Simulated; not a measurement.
# Run report: NHO (charge −1), single-point calculation

NHO (nitroxyl), charge −1, multiplicity 2, computed with B3LYP/def2-TZVPPD, UKS.

The geometry is that of the parent species in another charge or spin state. The geometry comes from this level: PBE0-D4/def2-TZVP.

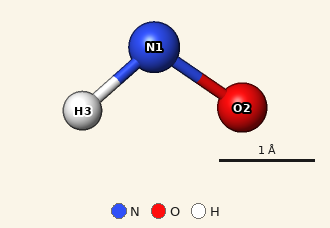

**Figure 1.** The input geometry (ball-and-stick view, seen at a tilt; atoms are numbered from 1 in the order of the input).

### Input
```yaml
crystal:
  periodic: [false, false, false]
  atoms:
    - {symbol: "N", position_ang: [-0.283700, 0.312790, -0.117160]}
    - {symbol: O, position_ang: [0.755300, 0.397200, 0.456500]}
    - {symbol: H, position_ang: [-0.471600, -0.709980, -0.339350]}
basis:
  gaussian:
    orbitals: def2-TZVPPD.json
magnetization:
  spin_polarized: true
  initial_magnetization: 1
hamiltonian:
  xc: {name: B3LYP}
accuracy: high
output:
  orbitals: {seedname: orbitals}
total_charge: -1
```

Run on 1 thread of Arm Neoverse V2, 256 GiB of memory available, shared host.

Command:
```bash
dft run run.yaml --threads 1 --pin off --max-ram 3480MiB --events-out events.jsonl --progress --plain --runs-dir runs
```

### Output
```
Functional definition: B3LYP
  name "B3LYP"
  parameter a0 = 0.2
  parameter ax = 0.72
  parameter ac = 0.81
  exchange = (1 - a0 - ax)*slater_x + ax*b88_x + a0*exact_x
  correlation = (1 - ac)*vwn_rpa_c + ac*lyp_c
1451 factors; integrals over basis functions are off by at most 3.5e-9 eV
mean field evaluation 1: about -3550.5003 eV, gradient 2.0e1 eV
mean field evaluation 2: about -3548.2999 eV, gradient 3.4e1 eV
mean field evaluation 4: about -3551.9714 eV, gradient 2.3e0 eV
mean field evaluation 8: about -3552.0043 eV, gradient 6.5e-2 eV
mean field evaluation 16: about -3552.0044 eV, gradient 7.0e-5 eV
mean field -3552.00437193 eV, -130.5337530333 hartree, gradient 4.4e-8 eV, S^2 0.755285; 0 other end points of the search recorded, 0 dependent functions left out
reference -3552.00439946 eV, -130.5337540449 hartree; 9, 8 occupied and 85, 86 virtual orbitals, 1451 factors
Total energy: -3552.00439946 eV, -130.5337540449 hartree
```

### Summary

| quantity | value |
| --- | --- |
| outcome | converged |
| total energy | −130.533754 hartree |
| basis functions | 94 |
| ⟨S²⟩ | 0.755 |
| SCF solution under orbital rotations | stable |
| HOMO (either spin) | 2.93 eV |
| LUMO (either spin) | 5.47 eV |
| wall time | 5.1 s |
| peak memory | 0.23 GiB |
